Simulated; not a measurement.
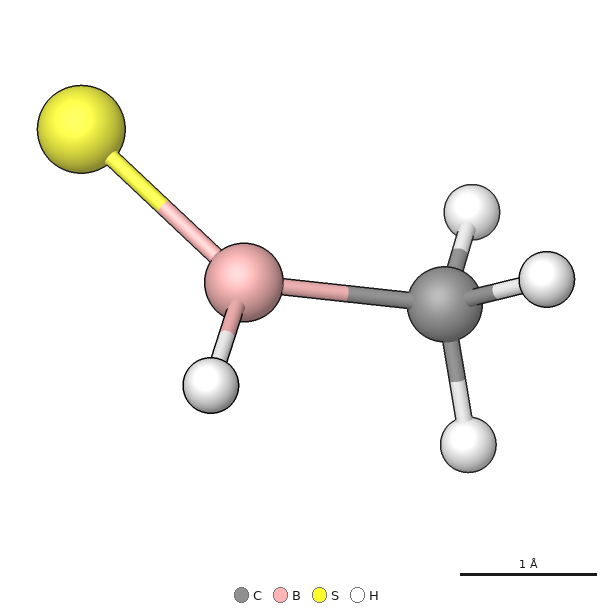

Source: calculation with the program.

Charge −1, singlet.

Describe the molecule.

Formula CH₄BS⁻. Its SMILES string is `CB[S-]`. It has no ring. Among its groups: B–H bond. The point group is Cs. Coordination: 1 C tetrahedral; 1 B trigonal planar.

Run time: the PBE0-D4/def2-TZVPD relaxation behind this (7 atoms in its input) took 39 s (wall time) on 2 threads of Arm Neoverse V1. The host was shared, so the time is rough. The program was a development build.
